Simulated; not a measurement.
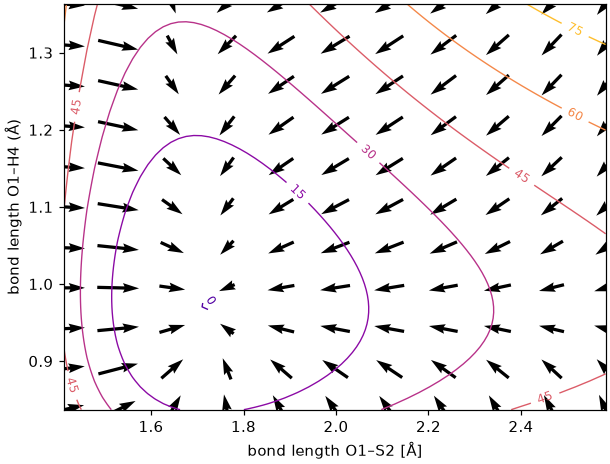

Energy landscape of H3OSSi, SMILES OS[SiH2-], charge −1. 
- Coordinates scanned: (1) bond length O1–S2; (2) bond length O1–H4.
- Nothing is relaxed (all other coordinates rigid).
- Grid: 11 × 11 points.
- Points are written as (first, second).
- All energies are given in kcal/mol relative to the relaxed molecule at the same level.
- The reference is spin-restricted, which grows unreliable where a bond is stretched far.
- All numbers below come from RKS PBE0-D4/def2-TZVPD.

The picture shows contour lines labelled in kcal/mol, arrows along the force (downhill), their lengths compressed. Between grid points the surface is interpolated. 

> Where are the wells?

The lowest grid point is at (1.764 Å, 0.995 Å), 0.6 kcal/mol from the relaxed molecule at the same level. It is the only kind of minimum in the scanned range. The highest grid point, (2.583 Å, 1.363 Å), lies 81.6 kcal/mol above the lowest. Round the minimum the two coordinates are nearly uncoupled.

Time for the 121 points that were run: 12 min on 1 thread of Arm Neoverse V1, with other jobs on the host.
